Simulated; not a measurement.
# Simulated STM of Rh(111)-(2x2)-C, fcc site

Wanted: filled- and empty-state images of Rh(111)-(2x2)-C, fcc site.

Method: plane-wave DFT, r2SCAN, built-in PAW, in the first sound run; inputs show where later runs differ.

## (1) Set-up

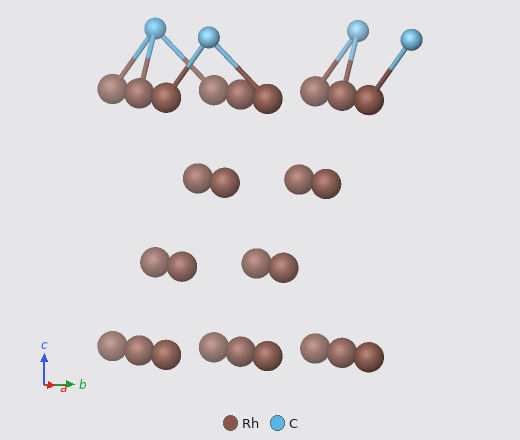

The starting structure, seen from the side, with the c axis up (rhodium brown, carbon blue). Some periodic images of atoms are drawn too.

The cell holds 17 atoms: 16 Rh and 1 C. Cell: a = 5.374 Å, b = 5.374 Å, c = 25.174 Å, α = 90.0°, β = 90.0°, γ = 60.0°. Vacuum lies along c.

## (2) Relaxation

The structure is relaxed first, because levels and dipoles at a surface follow the positions of the outer atoms.

input.yaml

```yaml
crystal:
  lattice:
    - [5.374011537, 0.0, 0.0]
    - [2.6870057685, 4.6540305113, 0.0]
    - [0.0, 0.0, 25.1742218217]
  atoms:
    - { symbol: Rh, position: [0.0, 0.0, 0.3376469811] }
    - { symbol: Rh, position: [0.0, 0.5, 0.3376469811] }
    - { symbol: Rh, position: [0.5, 0.0, 0.3376469811] }
    - { symbol: Rh, position: [0.5, 0.5, 0.3376469811] }
    - { symbol: Rh, position: [0.16666667, 0.16666667, 0.4247968854] }
    - { symbol: Rh, position: [0.16666667, 0.66666667, 0.4247968854] }
    - { symbol: Rh, position: [0.66666667, 0.16666667, 0.4247968854] }
    - { symbol: Rh, position: [0.66666667, 0.66666667, 0.4247968854] }
    - { symbol: Rh, position: [0.33333333, 0.33333333, 0.5119467897] }
    - { symbol: Rh, position: [0.33333333, 0.83333333, 0.5119467897] }
    - { symbol: Rh, position: [0.83333333, 0.33333333, 0.5119467897] }
    - { symbol: Rh, position: [0.83333333, 0.83333333, 0.5119467897] }
    - { symbol: Rh, position: [0.0, 0.0, 0.5990966941] }
    - { symbol: Rh, position: [0.0, 0.5, 0.5990966941] }
    - { symbol: Rh, position: [0.5, 0.0, 0.5990966941] }
    - { symbol: Rh, position: [0.5, 0.5, 0.5990966941] }
    - { symbol: C, position: [0.1666666667, 0.1666666667, 0.6623530189] }
kpoints:
  mp_grid: { grid: [6, 6, 1] }
hamiltonian:
  xc: r2scan
scf:
  occupations: { method: fermi_dirac, width: 0.1 }
  convergence: { dr2_threshold: 1.0e-08 }
efield:
  axis: 3
  dipole_correction: true
  ramp_position: 0.97
  ramp_width: 0.06
relax:
  f_tol: 0.015
  max_steps: 90
  constraints: [{ sites: [0, 1, 2, 3, 4, 5, 6, 7] }]
output:
  write_potential: true
  write_density: true
  volumetric_format: npy
```

Launch:

```console
> dft run input.yaml --threads 4 --pin off --max-ram 12288MiB --backend cpu --events-out ev --progress --plain --runs-dir out
```

Numbers of over 12 decimals in the logs are rounded to 6 here.

What it wrote:

```text
Engine: dft, x86_64-unknown-linux-gnu
Pseudopotentials: kind: paw
Pseudopotential: Rh, paw, valence charge 17, recommended cutoff 500 eV (meta_gga), Rh.paw
Pseudopotential: C, paw, valence charge 4, recommended cutoff 500 eV (meta_gga), C.paw
Functional definition: r2SCAN
  parameter k0 = 0.174
  parameter k1 = 0.065
  parameter a1 = 4.9479
  exchange = r2scan_x(k0 = k0, k1 = k1, a1 = a1)
  correlation = r2scan_c
Crystal: 17 atoms, lattice volume = 629.628 Å³
Basis set: ecut = 500 eV, 15931 PW (Γ), exchange–correlation on 160×160×768 points (64 copies of the dense FFT grid, shifted against one another)
Bands: 166, of which v1, the nominal top of the filled ones, is band 138 counted from 1 (137 counted from 0)
Symmetry: 6 space group operations
Space group: P3m1 (ITA 156), of the structure as read, at distance tolerance 8.6e-5 Å
k-points: 7 of 36 (time reversal used)
Non-local potential: Rh, projectors of the file, l = 0: 3, l = 1: 2, l = 2: 2, l = 3: 1
Non-local potential: C, projectors of the file, l = 0: 2, l = 1: 2, l = 2: 1
PAW form: soft (Blöchl's): semilocal exchange-correlation on the pseudo side does not see the compensation charge
PAW frozen core: Rh, regenerated for the run's functional (the file was generated under x = pbe(κ = 0.804, μ = 0.219515), c = pbe(β = 0.066725))
PAW frozen core: C, regenerated for the run's functional (the file was generated under x = pbe(κ = 0.804, μ = 0.219515), c = pbe(β = 0.066725))
PAW one-centre angular grid: Rh, 590 points (default); XC on 160 Gauss nodes
PAW one-centre angular grid: C, 302 points (default); XC on 239 of its mesh's 2573 points in the sphere
Initial density: superposition of atomic densities (neutral atoms: chi_scale 0, normalization atom), corrected by the library's trained network
Initial wavefunctions: pseudopotential atomic-orbital guess
Functional: x = r2scan, c = r2scan; τ floored in thin density (d = 2e-4 eV/Å³)
SCF iter   1: F=—  HF=-102886.787597 eV  |F-HF|=—  |Δ(HF+E_count)|=         —  Δρ=9.37e-3  dr2=8.29e-1  dr2_τ=1.57e-1  ethr=1.77e-3  p=-0.136 e·Å  D=-3.91e-2 V/Å  ΔV_dip=0.98 eV  dr2_dipole=5.01e-2  V_vac-E_F(+/−)=6.18/5.20 eV  ⟨swp⟩=7.9  Hψ=4983  notcnv=0  defer=24
efield: sawtooth ramp at fractional position 0.9700 (set: `efield.ramp_position`, or a place that a band, a saddle search or an elastic batch's reference lends), width 0.0600; the density the first Hamiltonian is built on has a dipole p = -0.136 e·Å; the dipole correction subtracts the counter field D = -3.91e-2 V/Å, which shifts the + side's vacuum level by +0.98 eV against the − side's; the planar-averaged density in the ramp window peaks in size at 5.3e-5 e/Å³
preconditioner: auto → LDOS  [metal: Δε(μ)=0.029 eV  Ē_g=5.691 eV  σ=0.100 eV  W_gap=0.07  n_scr=126 (ndim 8)  ℏωp=18.0 eV  f_vac=0.583  D(μ)=24.87/eV (n_scr^D=200)  β→1.0]
SCF iter   2: F=—  HF=-102886.912026 eV  |F-HF|=—  |Δ(HF+E_count)|=   1.24e-1  Δρ=3.61e-3  dr2=9.77e-2  dr2_τ=2.17e-2  ethr=3.00e-4  p=-0.133 e·Å  D=-3.83e-2 V/Å  ΔV_dip=0.96 eV  dr2_dipole=5.20e-3  V_vac-E_F(+/−)=6.15/5.18 eV  ⟨swp⟩=2.0  Hψ=2017  notcnv=0  defer=34
SCF iter   3: F=—  HF=-102886.915600 eV  |F-HF|=—  |Δ(HF+E_count)|=   3.57e-3  Δρ=1.60e-3  dr2=4.32e-2  dr2_τ=1.45e-3  ethr=3.54e-5  p=-0.137 e·Å  D=-3.93e-2 V/Å  ΔV_dip=0.99 eV  dr2_dipole=6.45e-4  V_vac-E_F(+/−)=6.18/5.19 eV  ⟨swp⟩=2.1  Hψ=1827  notcnv=0  defer=34
SCF iter   4: F=—  HF=-102886.911284 eV  |F-HF|=—  |Δ(HF+E_count)|=   4.32e-3  Δρ=5.83e-4  dr2=4.04e-3  dr2_τ=1.26e-4  ethr=1.57e-5  p=-0.140 e·Å  D=-4.02e-2 V/Å  ΔV_dip=1.01 eV  dr2_dipole=4.09e-6  V_vac-E_F(+/−)=6.17/5.16 eV  ⟨swp⟩=2.1  Hψ=1613  notcnv=0  defer=34
SCF iter   5: F=—  HF=-102886.911185 eV  |F-HF|=—  |Δ(HF+E_count)|=   9.88e-5  Δρ=2.08e-4  dr2=6.65e-4  dr2_τ=2.65e-5  ethr=1.46e-6  p=-0.141 e·Å  D=-4.06e-2 V/Å  ΔV_dip=1.02 eV  dr2_dipole=1.11e-5  V_vac-E_F(+/−)=6.16/5.14 eV  ⟨swp⟩=2.4  Hψ=1801  notcnv=0  defer=34
SCF iter   6: F=—  HF=-102886.911173 eV  |F-HF|=—  |Δ(HF+E_count)|=   1.23e-5  Δρ=6.54e-5  dr2=7.82e-5  dr2_τ=2.34e-6  ethr=2.41e-7  p=-0.142 e·Å  D=-4.09e-2 V/Å  ΔV_dip=1.03 eV  dr2_dipole=2.70e-7  V_vac-E_F(+/−)=6.16/5.13 eV  ⟨swp⟩=2.6  Hψ=1856  notcnv=0  defer=34
SCF iter   7: F=—  HF=-102886.911153 eV  |F-HF|=—  |Δ(HF+E_count)|=   1.92e-5  Δρ=2.92e-5  dr2=9.05e-6  dr2_τ=3.23e-7  ethr=2.83e-8  p=-0.143 e·Å  D=-4.11e-2 V/Å  ΔV_dip=1.04 eV  dr2_dipole=3.43e-7  V_vac-E_F(+/−)=6.16/5.13 eV  ⟨swp⟩=2.1  Hψ=1777  notcnv=0  defer=34
SCF iter   8: F=—  HF=-102886.912232 eV  |F-HF|=—  |Δ(HF+E_count)|=   1.08e-3  Δρ=1.30e-5  dr2=2.40e-6  dr2_τ=6.42e-8  ethr=3.28e-9  p=-0.143 e·Å  D=-4.12e-2 V/Å  ΔV_dip=1.04 eV  dr2_dipole=4.30e-9  V_vac-E_F(+/−)=6.16/5.12 eV  ⟨swp⟩=2.0  Hψ=1696  notcnv=0  defer=34
SCF iter   9: F=—  HF=-102886.912232 eV  |F-HF|=—  |Δ(HF+E_count)|=   2.50e-7  Δρ=3.35e-6  dr2=1.61e-7  dr2_τ=5.80e-9  ethr=8.69e-10  p=-0.143 e·Å  D=-4.12e-2 V/Å  ΔV_dip=1.04 eV  dr2_dipole=1.41e-10  V_vac-E_F(+/−)=6.16/5.12 eV  ⟨swp⟩=2.0  Hψ=1689  notcnv=0  defer=34
SCF iter  10: F=—  HF=-102886.912233 eV  |F-HF|=—  |Δ(HF+E_count)|=   5.89e-8  Δρ=1.51e-6  dr2=2.82e-8  dr2_τ=1.23e-9  ethr=5.82e-11  p=-0.143 e·Å  D=-4.12e-2 V/Å  ΔV_dip=1.04 eV  dr2_dipole=1.23e-11  V_vac-E_F(+/−)=6.16/5.12 eV  ⟨swp⟩=3.3  Hψ=2390  notcnv=0  defer=34
SCF iter  11: F=-102886.912233 eV  HF=-102886.912233 eV  |F-HF|=2.85e-9  |Δ(HF+E_count)|=   1.62e-8  Δρ=6.86e-7  dr2=4.28e-9  dr2_τ=2.25e-10  ethr=3.62e-12  p=-0.143 e·Å  D=-4.12e-2 V/Å  ΔV_dip=1.04 eV  dr2_dipole=5.53e-10  V_vac-E_F(+/−)=6.16/5.12 eV  ⟨swp⟩=10.0  Hψ=8106  notcnv=0
SCF 1 converged in 11 iterations: F = -102886.912233 eV  dr2 = 4.28e-9
  greatest PAW one-centre occupation: 1.000 electrons in one spin orbital (limit 2), on the Rh atom at site 15 (counted from 0), in its partial waves of l = 1
relax step   1: F+E_penalty+E_count = -102886.91223252 eV  Δ(F+E_penalty+E_count) = +0.000e0 eV  max|allowed force component| = 4.607e0 eV/Å  Δτ_max = 0.0000 Å  (11 SCF iters, accepted)
Initial density: handed on by an earlier stage of this run
Initial wavefunctions: those handed on with the density
iter 1 solved again at ethr=2.01e-4 eV; its pass at ethr=3.10e-3 eV (dr2=5.55e-1 eV) is discarded
SCF iter   1: F=—  HF=-102887.370576 eV  |F-HF|=—  |Δ(HF+E_count)|=         —  Δρ=7.71e-3  dr2=6.27e-1  dr2_τ=1.43e0  ethr=2.01e-4  p=-0.143 e·Å  D=-4.12e-2 V/Å  ΔV_dip=1.04 eV  dr2_dipole=1.08e-1  V_vac-E_F(+/−)=6.16/5.13 eV  ⟨swp⟩=2.0  Hψ=3943  notcnv=0  defer=36
[...]
SCF 6 converged in 9 iterations: F = -102888.533724 eV  dr2 = 9.63e-9
relax step   6: F+E_penalty+E_count = -102888.53372390 eV  Δ(F+E_penalty+E_count) = -1.464e-3 eV  max|allowed force component| = 5.048e-3 eV/Å  Δτ_max = 0.0092 Å  (9 SCF iters, accepted)
NSCF: frozen V_eff on 7 k-points
the band table was solved once a step of the walk had ended and its energy, with any forces and stress, was formed, with the checks that follow a solve (5391 applications of the Hamiltonian). They found nothing against the state; the energy, forces and stress were not computed again (output.eigenvalues in the input reference)
iter 1 solved again at ethr=3.61e-12 eV; its pass at ethr=3.10e-3 eV (dr2=9.97e-9 eV) is discarded
SCF iter   1: F=—  HF=-102888.533724 eV  |F-HF|=—  |Δ(HF+E_count)|=         —  Δρ=9.12e-7  dr2=9.63e-9  dr2_τ=2.68e-10  ethr=3.61e-12  p=-0.071 e·Å  D=-2.05e-2 V/Å  ΔV_dip=0.52 eV  dr2_dipole=1.53e-9  V_vac-E_F(+/−)=5.65/5.14 eV  ⟨swp⟩=2.0  Hψ=3973  notcnv=0
efield: sawtooth ramp at fractional position 0.9700 (kept from the solve that this one continues, or follows in the run), width 0.0600; the density the first Hamiltonian is built on has a dipole p = -0.071 e·Å; the dipole correction subtracts the counter field D = -2.05e-2 V/Å, which shifts the + side's vacuum level by +0.52 eV against the − side's; the planar-averaged density in the ramp window peaks in size at 3.1e-5 e/Å³
preconditioner: auto → LDOS  [metal: Δε(μ)=0.006 eV  Ē_g=5.865 eV  σ=0.100 eV  W_gap=0.01  n_scr=126 (ndim 8)  ℏωp=18.0 eV  f_vac=0.591  D(μ)=25.11/eV (n_scr^D=200)  β→1.0]
SCF iter   2: F=—  HF=-102888.533724 eV  |F-HF|=—  |Δ(HF+E_count)|=   1.69e-9  Δρ=7.85e-7  dr2=1.29e-8  dr2_τ=3.36e-10  ethr=3.49e-12  p=-0.071 e·Å  D=-2.05e-2 V/Å  ΔV_dip=0.52 eV  dr2_dipole=2.06e-10  V_vac-E_F(+/−)=5.65/5.14 eV  ⟨swp⟩=10.0  Hψ=7984  notcnv=0
iter 3 met the thresholds in force, and the SCF goes on: an eigenvalue changes by 3.34 meV, over its tolerance of 3.16 meV (output.eigenvalues, Limitations)
SCF iter   3: F=-102888.533724 eV  HF=-102888.533724 eV  |F-HF|=4.37e-10  |Δ(HF+E_count)|=   1.06e-9  Δρ=2.34e-7  dr2=7.37e-10  dr2_τ=1.84e-11  ethr=3.49e-12  p=-0.071 e·Å  D=-2.05e-2 V/Å  ΔV_dip=0.52 eV  dr2_dipole=5.55e-11  V_vac-E_F(+/−)=5.65/5.14 eV  ⟨swp⟩=7.1  Hψ=7775  notcnv=0
SCF iter   4: F=-102888.533724 eV  HF=-102888.533724 eV  |F-HF|=6.40e-10  |Δ(HF+E_count)|=  6.40e-10  Δρ=7.94e-8  dr2=8.84e-11  dr2_τ=2.88e-12  ethr=1.00e-12  p=-0.071 e·Å  D=-2.05e-2 V/Å  ΔV_dip=0.52 eV  dr2_dipole=4.10e-13  V_vac-E_F(+/−)=5.65/5.14 eV  ⟨swp⟩=7.0  Hψ=6741  notcnv=0
SCF 7 converged in 4 iterations: F = -102888.533724 eV  dr2 = 8.84e-11
NSCF: frozen V_eff on 7 k-points
the band table was solved once a step of the walk had ended and its energy, with any forces and stress, was formed, with the checks that follow a solve (4960 applications of the Hamiltonian). They found nothing against the state; the energy, forces and stress were not computed again (output.eigenvalues in the input reference)
WARN: The output density's exchange-correlation potential varies sharply where the density is thin. Do not read a vacuum level from v_tot or v_xc, or from such a field of the output density. On a cell that repeats whose density bears no net charge and no dipole along the vacuum's axis use v_es (v_loc + v_h of the components); under efield.dipole_correction with no amplitude use v_es + v_field, which holds any externa [...]
SCF converged after 4 iterations
an eigenvalue changed by more than its tolerance at an iteration that met the thresholds in force, so the SCF went on 1 time: the last check found none over its tolerance
Free energy (F): -102888.533724 eV
Harris-Foulkes:  -102888.533724 eV  (|F-HF|=6.40e-10)
Internal energy: -102887.710402 eV  (E = F + TS)
E sigma→0 (E₀):  -102888.122063 eV
Entropy (-TS):   -0.823322 eV (-48.431 meV/atom)
Fermi energy:    4.408569 eV
Dipole field:    D = -0.020527 V/Å  (p = -0.071426 e·Å, saw-weighted, corrected)
Work function:   Φ+ = 5.6546 eV   Φ− = 5.1378 eV
Levels:          The Fermi level and band energies are counted from a zero that moves with the ramp; work functions are not
--- Per-component energies (eV) ---
  E_band       = -6441.058349
  E_kinetic    = 9247.690377
  E_local      = -519541.418850  (includes V_loc(G=0)·N_el)
  E_nonlocal   = 5724.663910
  E_hartree    = 253636.561633
  E_xc         = -3505.030677
  E_vxc        = -5076.419505  (∫ρ·V_xc dr)
  E_paw        = -57771.974748  (= ΣΔE_a)
  E_vpaw       = -4408.433921  (= ΣTr[D̂ρ^β])
  E_aug_tail   = 0.010602  (compensation charges beyond the density's cutoff)
  E_vtau       = 343.914691  (kinetic-family band-sum trace: ∫τ·v_τ [+ j·A + Jᵃ·Aᵃ] dr)
  E_efield     = 0.000733  (sawtooth field / dipole correction)
  E_vefield    = -4.190709  (∫n·V_field dr)
  E_ewald      = 209327.730743
  E_core_change = -5.944125  (= ΣΔE_core)
  E_smearing   = -0.823322  (= −TS)
  E_closure    = -0.000000  (closes the sum)
  Σ components = -102888.533724   (vs F -102888.533724, Δ=0.00e0)
--- Forces (eV/Å), atoms counted from 1 ---
  atom   1  Rh    -0.03273326    -0.01889856     0.28134943
  atom   2  Rh     0.00000000     0.03779711     0.28134943
  atom   3  Rh     0.03273326    -0.01889856     0.28134943
  atom   4  Rh     0.00000000     0.00000000     0.32953556
  atom   5  Rh    -0.00000000    -0.00000000    -0.13501480
  atom   6  Rh    -0.02605879     0.01504505    -0.34078562
  atom   7  Rh     0.00000000    -0.03009009    -0.34078562
  atom   8  Rh     0.02605879     0.01504505    -0.34078562
  atom   9  Rh    -0.00332966    -0.00192238    -0.00505801
  atom  10  Rh     0.00000000     0.00384476    -0.00505801
  atom  11  Rh     0.00332966    -0.00192238    -0.00505801
  atom  12  Rh    -0.00000000    -0.00000000    -0.00414518
  atom  13  Rh    -0.00317489    -0.00183302     0.00113218
  atom  14  Rh    -0.00000000     0.00366604     0.00113218
  atom  15  Rh     0.00317489    -0.00183302     0.00113218
  atom  16  Rh    -0.00000000    -0.00000000     0.00077358
  atom  17  C      0.00000000     0.00000000    -0.00108469
  max |Σ_I F_I| component: 2.16e-5 eV/Å
--- Band table (eV; the first three rows and the last of 7) ---
  k-point 0: bands = [... 134 lower, 4.8104, 4.8104, 4.9924, 5.0182, 5.0182, 5.1479, 5.1552, 5.2065, ... 24 higher]
  k-point 1: bands = [... 134 lower, 4.5457, 4.6054, 4.7156, 4.7185, 4.7984, 4.7999, 4.8248, 4.9717, ... 24 higher]
  k-point 2: bands = [... 134 lower, 3.9679, 4.1153, 4.1224, 4.2472, 4.3562, 4.3707, 4.4505, 4.5294, ... 24 higher]
  k-point 6: bands = [... 134 lower, 3.9780, 4.0071, 4.1900, 4.2323, 4.4062, 4.4120, 4.4954, 4.5335, ... 24 higher]
--- Relaxed structure (6 steps of the walk, 6 accepted, 0 SCFs on fresh bases) ---
  F+E_penalty+E_count = -102888.53372390 eV   max|allowed force component| = 5.048e-3 eV/Å
  atoms:
    - { symbol: Rh, position: [-1.7959490104491818e-17, -1.795949010449182e-17, 0.337647] }
    - { symbol: Rh, position: [0.0, 0.500000, 0.337647] }
    - { symbol: Rh, position: [0.500000, -1.795949010449182e-17, 0.337647] }
    - { symbol: Rh, position: [0.500000, 0.500000, 0.337647] }
    - { symbol: Rh, position: [0.166667, 0.166667, 0.424797] }
    - { symbol: Rh, position: [0.166667, 0.666667, 0.424797] }
    - { symbol: Rh, position: [0.666667, 0.166667, 0.424797] }
    - { symbol: Rh, position: [0.666667, 0.666667, 0.424797] }
    - { symbol: Rh, position: [0.333857, 0.333857, 0.510331] }
    - { symbol: Rh, position: [0.333857, 0.832286, 0.510331] }
    - { symbol: Rh, position: [0.832286, 0.333857, 0.510331] }
    - { symbol: Rh, position: [0.833333, 0.833333, 0.510197] }
    - { symbol: Rh, position: [-0.00586983, -0.00586983, 0.601144] }
    - { symbol: Rh, position: [-0.00586983, 0.511740, 0.601144] }
    - { symbol: Rh, position: [0.511740, -0.00586983, 0.601144] }
    - { symbol: Rh, position: [0.500000, 0.500000, 0.595416] }
    - { symbol: C, position: [0.166667, 0.166667, 0.640186] }
```

Wall time 2.6 min (4 threads of AMD EPYC 9R14 (Zen 4), shared host); peak memory 4 GiB; 9.8 min of CPU time.

Relaxation path:

| step | energy less that of the first step (eV) | largest force component (eV/Å) |
| --- | --- | --- |
| 1 | 0.0000 | 4.6074 |
| 2 | -1.0225 | 3.2530 |
| 3 | -1.5047 | 0.7461 |
| 4 | -1.5992 | 0.3730 |
| 5 | -1.6200 | 0.0787 |
| 6 | -1.6215 | 0.0050 |

The run keeps the 6 symmetry operations that it works with, so distortions that break them were not tested.

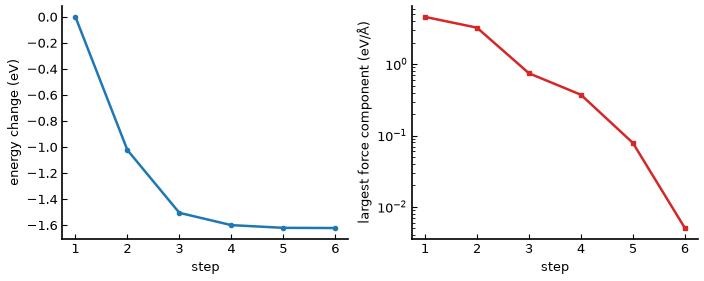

Energy and largest force along the relaxation.

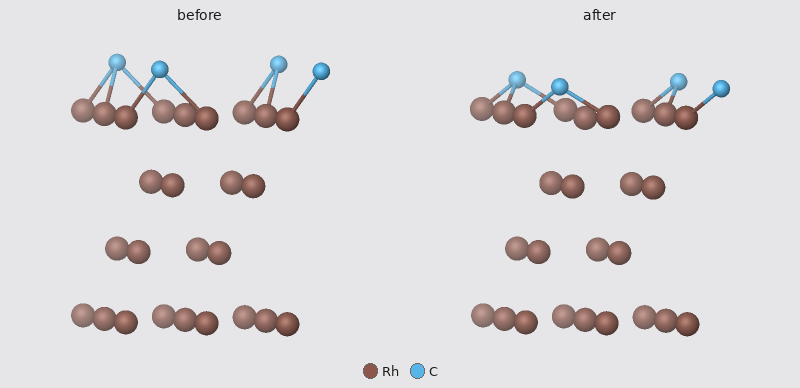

Before and after, at one scale.

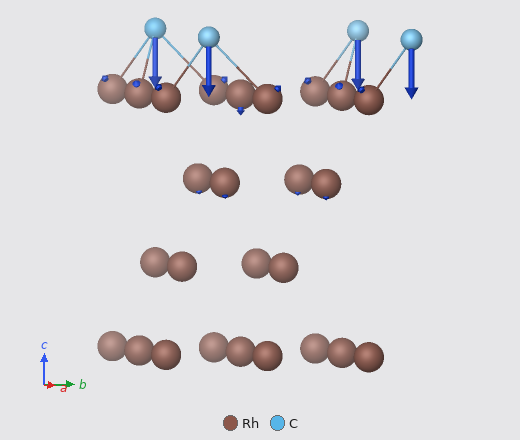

Displacements in the relaxation, exaggerated; the longest in the cell stands for 0.56 Å. Some periodic images of atoms are drawn too.

The atoms that moved most (Å):

| atom | dx | dy | dz | length |
| --- | --- | --- | --- | --- |
| C17 | 0.000 | 0.000 | -0.558 | 0.558 |
| Rh16 | 0.000 | 0.000 | -0.093 | 0.093 |
| Rh13 | -0.047 | -0.027 | 0.052 | 0.075 |
| Rh15 | 0.047 | -0.027 | 0.052 | 0.075 |
| Rh14 | 0.000 | 0.055 | 0.052 | 0.075 |
| Rh12 | 0.000 | 0.000 | -0.044 | 0.044 |
| Rh9 | 0.004 | 0.002 | -0.041 | 0.041 |
| Rh11 | -0.004 | 0.002 | -0.041 | 0.041 |

Numbers from this step:

```
energy at zero smearing        : -102888.1221 eV
work function, upper face      : 5.655 eV
work function, lower face      : 5.138 eV
dipole along the normal        : -0.07143 e·Å
step between the vacuum levels : 0.5167 eV
```

The relaxation took 6 steps and lowered the energy by 1.6 eV; the largest force on the free atoms ends at 0.0050 eV/Å.

The work function of the upper face is 5.65 eV.

(Continued in part 2 of 3.)

[Logs are printed without paths, hosts, clocks, repeated set-up lines and the standing remarks that a program may print on its own settings, such as how far it seeks lower states.]

[Hosts, paths, dates, database ids (printed as entryN), source tags and the programs' standing remarks are cut or masked in the printed files.]
